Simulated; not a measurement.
# What passes: linear C chain; CCCC set into the chain

The transmission of a linear C chain; CCCC set into the chain, at zero bias (PBE). The grey steps count the channels that the perfect lead has open at each energy, the most that could pass. Both spins are treated alike.

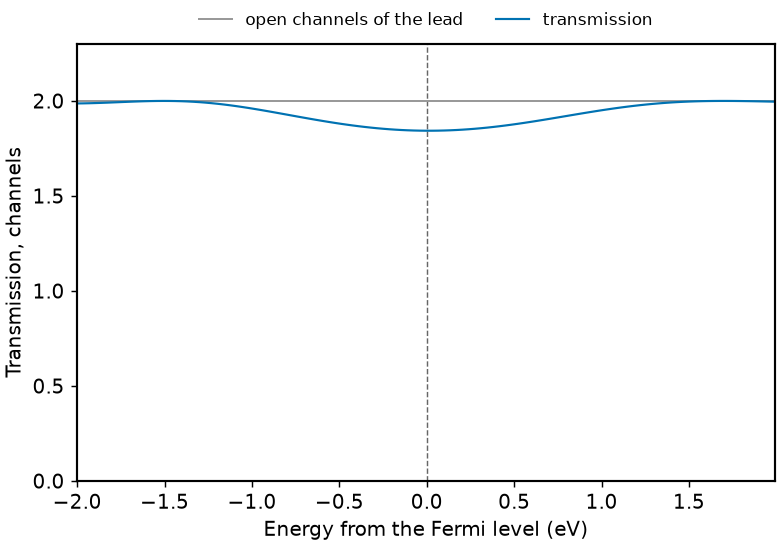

At the Fermi level the lead offers two channels for each spin, of which 1.84 get through. That makes a conductance of 1.84 G₀ (G₀ = 2e²/h). From −2.0 to −0.6 eV over 95 % of what the lead offers passes. The leads are straight, evenly spaced chains, which a free chain of such atoms needn't be.

Unless a measurement is named, the values are calculated.

The run (SCF, transmission and DOS, PBE, C, 20 atoms, k-mesh 1×1×5, cutoff 420 eV) took 20 s on 4 threads of Arm Neoverse V1, shared host.
